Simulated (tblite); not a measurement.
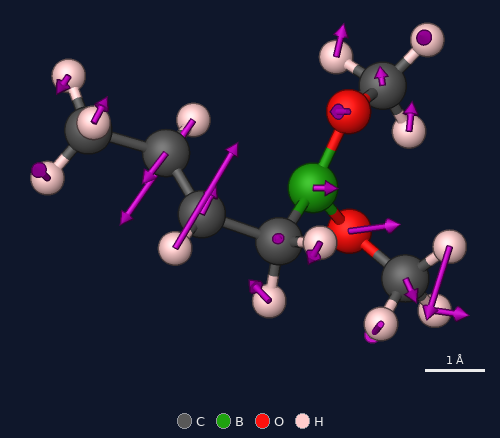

This is a relaxation of C₆H₁₃BO₂. The starting structure is drawn; purple arrows show the displacements, at their true length. The two geometries are superimposed by the best rigid fit.

The picture is a ball-and-stick view, seen at a tilt.

Computed with GFN2-xTB geometry optimisation, gas phase in tblite 0.8.0. 

Describe the change and its energy.

Over 233 geometry steps the energy falls by 167.5 kJ/mol. The atom that moves furthest after the best rigid fit is an H atom (2.23 Å). By element the largest moves are H 2.23 Å, O 1.05 Å, C 0.70 Å, B 0.45 Å. Among the contacts that change: B–O 1.471 → 1.346 Å, B–O 1.463 → 1.366 Å, C–H 1.126 → 1.091 Å, C–O 1.377 → 1.411 Å. Bond angles that change, for instance: B–O–C 105.8° → 123.7°, B–O–C 107.9° → 123.5°, C–B–O 114.1° → 123.1°. Among other motions, groups turn about C–C by about 110°, C–C by about 60°, C–O by about 60°. The run took 3 s on 1 thread of Intel(R) Xeon(R) Platinum 8375C CPU @ 2.90GHz, on a shared host.
